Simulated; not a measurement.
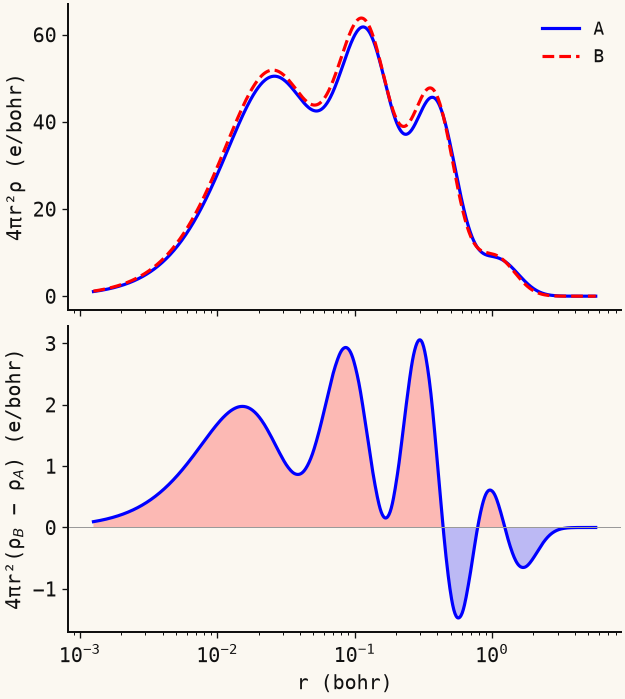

Two nuclei with the same 36 electrons, [Kr], were computed: Nb⁵⁺; Zr⁴⁺. Level of theory: scalar-relativistic Kohn-Sham, LB94 model potential, spin-polarised, spherical densities, finite nucleus. Computed with the in-house radial solver.

The plot shows both radial densities and the radial density of run B less that of run A; on the logarithmic r axis, areas aren't charges.

Q: Assign A and B and describe the change of the density.

Answer: A is Zr⁴⁺; B is Nb⁵⁺. B holds 0.92 electrons more than A where the difference is positive (most at r = 0.30 bohr) and 0.92 electrons fewer where it is negative (most at r = 0.57 bohr), with no net change. The larger nuclear charge draws every shell in.

Run times: of two timed runs behind this, the shorter took 7.9 s of wall time and the longer 8.1 s, on one thread (processor not recorded).
